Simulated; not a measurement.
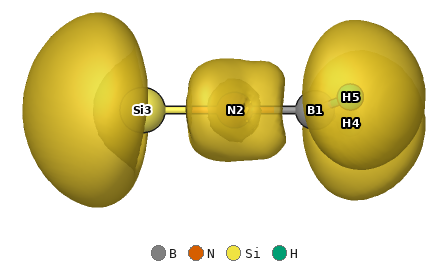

Figure 1: BH2NSi (SMILES BN=[Si]). Isosurface of the ELF at 0.75 (yellow), seen from one side. Only the valence region is drawn (cores and ρ < 0.01 e/Å³ removed).

Geometry: PBE-D3(BJ)/def2-SVP.

Theory: isolated molecule in a Gaussian basis; Kohn-Sham density functional theory, functional PBE0.

```xyz
5

B     0.8485   -1.6954   -3.7327
N    -0.1040   -0.8596   -3.1306
Si   -1.1915    0.0947   -2.4430
H     0.5575   -2.8448   -4.0312
H     1.9750   -1.2789   -3.9623
```

> Where are the electrons localised?

At this value the surface marks out two regions around hydrogen nuclei, one region on N in which the atom's valence shell and bonds are merged and one lobe on Si, pointing away from the bonds (lone pairs).

Values along some short contacts:
B–N (1.40 Å): the ELF peaks at about 0.90 between the atoms, as expected for a polar covalent bond. Si–N (1.60 Å): the ELF peaks at about 0.85 between the atoms: a polar covalent bond.

Cost: the run behind this (5 atoms in its input) took 3.6 s (wall time) on one thread of Arm Neoverse V1. Command: `dft run input.yaml --threads 1 --pin off --max-ram 2610MiB --events-out events.jsonl --progress --plain --runs-dir runs`. The host was shared with other jobs. The program was a development build.
